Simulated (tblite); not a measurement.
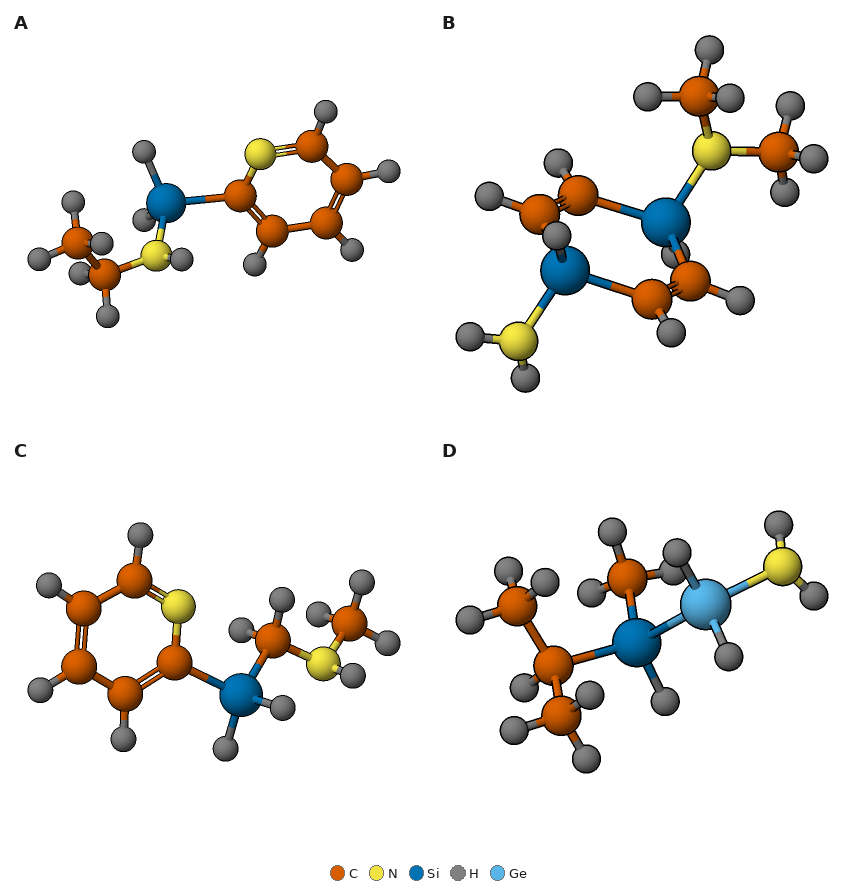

(Drawn from a calculation with tblite.)

Which panel belongs to which SMILES?
(1) CN(C)[Si@H]1C=C[Si@H](N)C=C1
(2) CCN[SiH2]c1ccccn1
(3) CC(C)[Si@@H](C)[GeH2][NH2]
(4) CNC[SiH2]c1ccccn1

A is (2), B is (1), C is (4), D is (3).

Time and hardware: 4 timed runs behind this (inputs of 22 to 24 atoms) took 1.8 to 2.6 s of wall time each, on one thread of Arm Neoverse N1. The hosts were shared with other jobs, which can slow a run.
